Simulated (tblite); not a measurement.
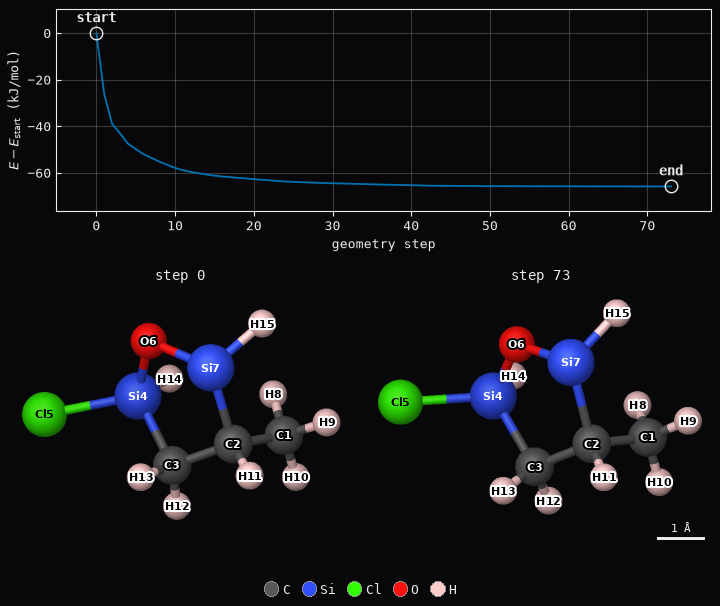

First and last geometry of a relaxation of C3H8ClOSi2 (multiplicity 2), with the history of the run. Style: ball-and-stick. Shown at a tilt.

These are results of GFN2-xTB geometry optimisation, gas phase (tblite), not measurements. 

### What do the curves and the structures tell?

It converged. The energy falls by 65.8 kJ/mol in 73 geometry steps. The atom that moves furthest after the best rigid fit is Cl5 (0.51 Å). By element the largest moves are Cl 0.51 Å, H 0.40 Å, O 0.27 Å, C 0.15 Å, Si 0.12 Å. Near-neighbour distances that change, for instance: Si4–O6 1.719 → 1.626 Å, Si4–Cl5 2.085 → 2.005 Å, C2–Si7 1.859 → 1.934 Å, O6–Si7 1.722 → 1.662 Å. Bond angles that change, for instance: Si4–O6–Si7 104.7° → 120.1°, C2–Si7–O6 106.9° → 97.8°, C2–Si7–H15 109.4° → 116.8°. The run took 0.62 s on 1 thread of Arm Neoverse V1 (shared host).

```json
{"step": "0", "E − E(0), kJ/mol": "0.00"}
{"step": "1", "E − E(0), kJ/mol": "-26.22"}
{"step": "2", "E − E(0), kJ/mol": "-38.95"}
{"step": "3", "E − E(0), kJ/mol": "-43.00"}
{"step": "4", "E − E(0), kJ/mol": "-47.39"}
{"step": "5", "E − E(0), kJ/mol": "-49.71"}
{"step": "6", "E − E(0), kJ/mol": "-51.97"}
{"step": "7", "E − E(0), kJ/mol": "-53.53"}
{"step": "8", "E − E(0), kJ/mol": "-55.12"}
{"step": "9", "E − E(0), kJ/mol": "-56.52"}
{"step": "10", "E − E(0), kJ/mol": "-57.84"}
{"step": "13", "E − E(0), kJ/mol": "-60.13"}
{"step": "17", "E − E(0), kJ/mol": "-61.80"}
{"step": "20", "E − E(0), kJ/mol": "-62.63"}
{"step": "23", "E − E(0), kJ/mol": "-63.42"}
{"step": "27", "E − E(0), kJ/mol": "-64.09"}
{"step": "30", "E − E(0), kJ/mol": "-64.41"}
{"step": "33", "E − E(0), kJ/mol": "-64.68"}
{"step": "37", "E − E(0), kJ/mol": "-65.05"}
{"step": "40", "E − E(0), kJ/mol": "-65.25"}
{"step": "43", "E − E(0), kJ/mol": "-65.48"}
{"step": "46", "E − E(0), kJ/mol": "-65.56"}
{"step": "50", "E − E(0), kJ/mol": "-65.64"}
{"step": "53", "E − E(0), kJ/mol": "-65.67"}
{"step": "56", "E − E(0), kJ/mol": "-65.70"}
{"step": "60", "E − E(0), kJ/mol": "-65.73"}
{"step": "63", "E − E(0), kJ/mol": "-65.75"}
{"step": "66", "E − E(0), kJ/mol": "-65.77"}
{"step": "70", "E − E(0), kJ/mol": "-65.78"}
{"step": "73", "E − E(0), kJ/mol": "-65.79"}
```
